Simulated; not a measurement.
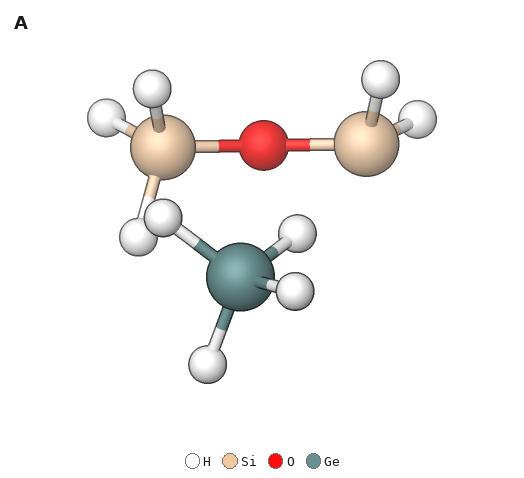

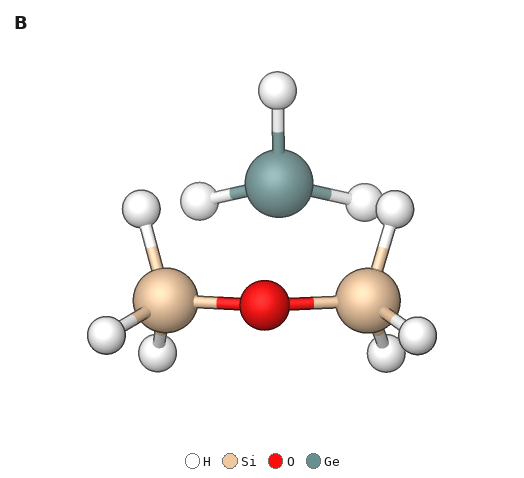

2 stationary structures of one formula. The species is neutral and a spin doublet. Geometries: PBE0-D4/def2-TZVP. Electronic energies: PBE0-D4/def2-TZVP, without zero-point energy. Each is one conformer, not always the lowest.

**Rank them by energy, lowest first.**

B is lowest; A lies 6.9 kcal/mol above it (a minimum).

Of two timed runs behind this (inputs of 13 atoms), the shorter took 74 s of wall time and the longer 4.8 min, on one NVIDIA H100 GPU, with 4 threads of AMD EPYC 7R13. The hosts and some GPUs were shared, and the program was a development build.
